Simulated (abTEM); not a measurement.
# Electron beams through HfO₂ along [100]

HfO₂ in the tetragonal space group P4₂/nmc; a = 3.607 Å and c = 5.217 Å. A parallel beam of 300 keV electrons enters along [100]; the intensities behind ever thicker crystals come from a multislice simulation (abTEM) with the atoms at rest. Each diffracted beam stands for itself alone; its equivalents by symmetry are as strong.

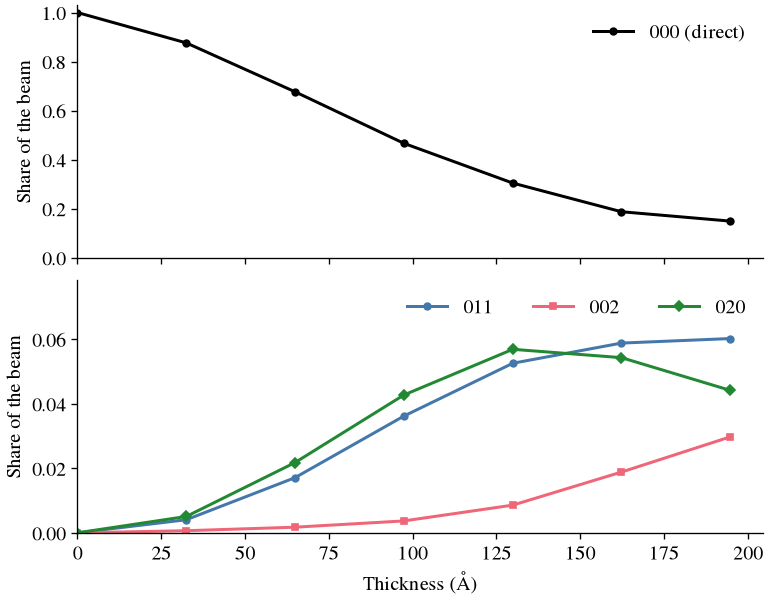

The direct beam weakens to 15 % at 195 Å without turning back within this range. The strongest diffracted beam, 011, reaches 6.0 % at 195 Å. The potential includes the change by bonding. With free atoms instead, the largest difference among the thicknesses shown is on 000 at 130 Å: 28.2 instead of 30.4 %. Pure HfO₂ takes this form only at high temperature.

The run (abTEM, diffraction pattern, HfO2) took 9.6 s on 1 thread of Arm Neoverse N1, shared host.
